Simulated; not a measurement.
# Stretching a chain: linear Tc chain

Runs of a linear Tc chain, by LDA; each point is a run of its own.

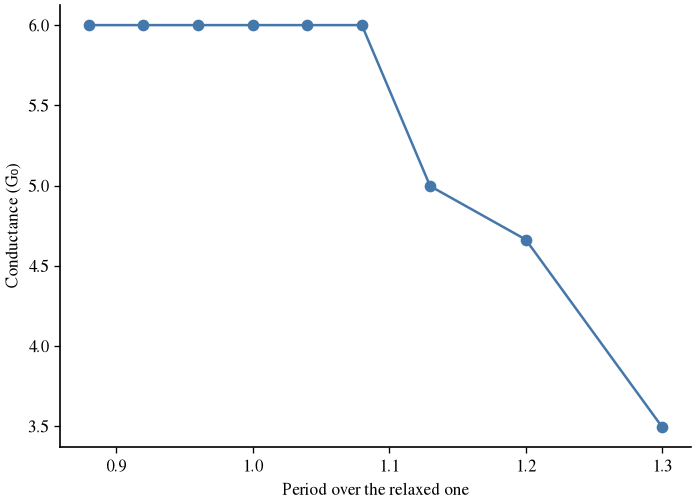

At the relaxed period the conductance is 6.00 G₀; squeezed to 0.88 of it the chain has 6.00 and drawn out to 1.30 it has 3.49. The sizes of the chain's magnetic moments add up to 0.0 μB a cell at 0.88 and 3.7 at 1.3. They change most between 1.08 and 1.13, from 0.0 to 2.0 μB, where the conductance goes from 6.00 to 5.00 G₀; runs started from other moments may change elsewhere. The atoms stay evenly spaced along the axis here, where a real chain might bend, pair up or break. The values count the open channels of a perfect chain, without contacts. Thermal smearing or an odd number of channels over both spins keeps some of them from being whole numbers.

```
Period over the relaxed one  Conductance (G₀)
                       0.88              6.00
                       0.92              6.00
                       0.96              6.00
                          1              6.00
                       1.04              6.00
                       1.08              6.00
                       1.13              5.00
                        1.2              4.66
                        1.3              3.49
```

Unless a measurement is named, the values are calculated.

Measured cost of this study's runs, whether or not they are used above (SCF and transmission, LDA, spin-polarised, Tc, 1 atom, cutoff 500 eV), all on 4 threads of Arm Neoverse V1, shared host:

| k-mesh | wall time |
| --- | --- |
| 1×1×43 | 28 s |
| 1×1×41 | 28 s |
| 1×1×40 | 26 s |
| 1×1×38 | 23 s |
| 1×1×37 | 16 s |
| 1×1×35 | 21 s |
| 1×1×34 | 24 s |
| 1×1×32 | 24 s |
| 1×1×29 | 18 s |
